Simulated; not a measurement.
# Atoms in PtGe

PtGe, hexagonal, space group P6₃mc (No. 186), with a = 3.929 Å and c = 6.678 Å. Cell and atoms were relaxed with PBE.

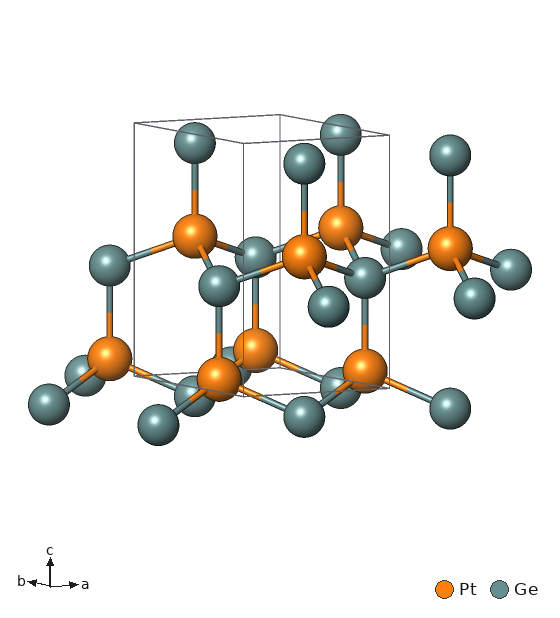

Thin lines mark the conventional cell. Atoms beyond the cell are drawn where they complete the neighbours of those inside.

## Questions

1. How many Ge atoms surround each Pt, and how are they arranged?
2. And seen from Ge: to which atoms is it bound?
3. Which formula do these two numbers give?

## Answers

1. Four Ge, at the corners of a tetrahedron, 2.43–2.45 Å away.
2. To four Pt.
3. Each Pt has 4 bonds to Ge and each Ge has 4 to Pt, so there is 4/4 = 1 Ge for each Pt: PtGe.

The structure was constructed for the calculation and doesn't come from an experiment.

Cost of the run (cell relaxation, PBE, GePt, 4 atoms, k-mesh 12×12×6, cutoff 420 eV): 38 s of wall time on 4 threads of Arm Neoverse V1, shared host.
